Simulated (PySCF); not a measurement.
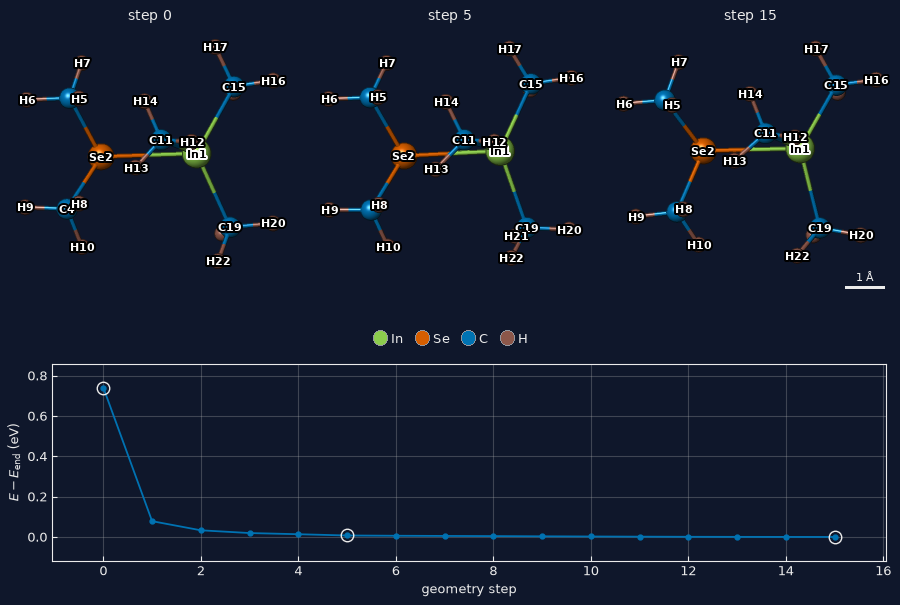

Frames of a relaxation of C5H15InSe, marked on the history of the run. The picture is a ball-and-stick view, seen face on.

The start comes from GFN2-xTB. Its atoms were then displaced at random by about 0.03 Å.

These are results of PBE0-D3(BJ)/def2-SVP geometry optimisation, gas phase in PySCF 2.14.0, density-fitted response routines, not measurements. 

> Describe the path.

An H atom moves most after the best rigid fit: 0.56 Å. By element the largest moves are H 0.56 Å, C 0.36 Å, In 0.20 Å, Se 0.18 Å. Near-neighbour distances that change, for instance: C–In 2.305 → 2.181 Å, C–H 1.008 → 1.102 Å, In–Se 2.987 → 2.915 Å, C–Se 2.004 → 1.939 Å. Among the angles between lasting bonds that change: C–In–C 109.0° → 119.9°, H–C–H 119.4° → 110.9°, C–In–C 126.4° → 118.3°. The energy falls by 0.740 eV in 15 geometry steps. From step 0 to 5: an H atom moves most (0.21 Å), energy −0.733 eV. From step 5 to 15: an H atom moves most (0.39 Å), energy −0.007 eV.

| step | E − E(0), eV |
| --- | --- |
| 0 | 0.0000 |
| 1 | -0.6622 |
| 2 | -0.7075 |
| 3 | -0.7211 |
| 4 | -0.7269 |
| 5 | -0.7332 |
| 6 | -0.7345 |
| 7 | -0.7354 |
| 8 | -0.7362 |
| 9 | -0.7373 |
| 10 | -0.7382 |
| 11 | -0.7390 |
| 12 | -0.7396 |
| 13 | -0.7400 |
| 14 | -0.7402 |
| 15 | -0.7404 |

The PBE0-D3(BJ)/def2-SVP geometry optimisation behind this (22 atoms in its input) needed 5.6 min of wall time on one thread of Intel Xeon 6975P-C, with a peak memory of 0.99 GiB. The host was shared, so the time is rough.
